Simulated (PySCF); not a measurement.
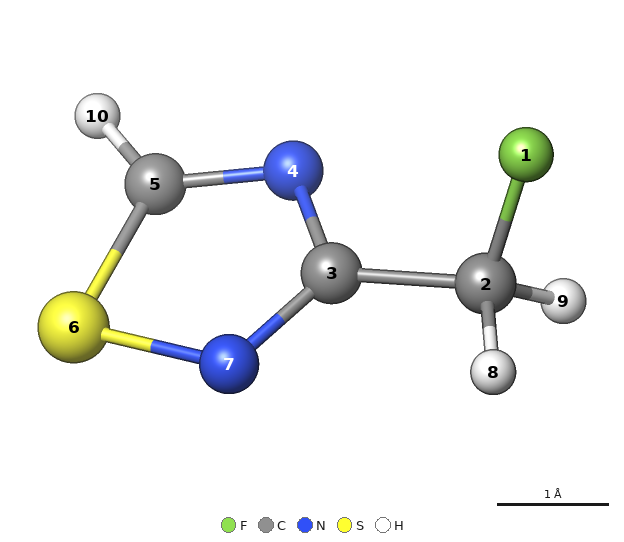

Numbered structure. Geometry: a distorted geometry made from a computed GFN2-xTB structure, not a minimum.

Give these bond angles: F1–C2–C3, F1–C2–H8, F1–C2–H9, C3–C2–H8, C3–C2–H9, C2–C3–N4, C2–C3–N7, N4–C3–N7, C3–N4–C5, N4–C5–S6, N4–C5–H10, S6–C5–H10, C5–S6–N7, C3–N7–S6.

| angle | degrees |
| --- | --- |
| F1–C2–C3 | 110.8 |
| F1–C2–H8 | 107.8 |
| F1–C2–H9 | 106.8 |
| C3–C2–H8 | 110.1 |
| C3–C2–H9 | 110.3 |
| C2–C3–N4 | 121.4 |
| C2–C3–N7 | 120.9 |
| N4–C3–N7 | 117.7 |
| C3–N4–C5 | 109.5 |
| N4–C5–S6 | 112.0 |
| N4–C5–H10 | 124.4 |
| S6–C5–H10 | 123.5 |
| C5–S6–N7 | 90.7 |
| C3–N7–S6 | 110.1 |

Time and hardware: the PBE0/pcSseg-1 NMR shielding run behind this (10 atoms in its input) took 16 s of wall time on one thread (processor not recorded).
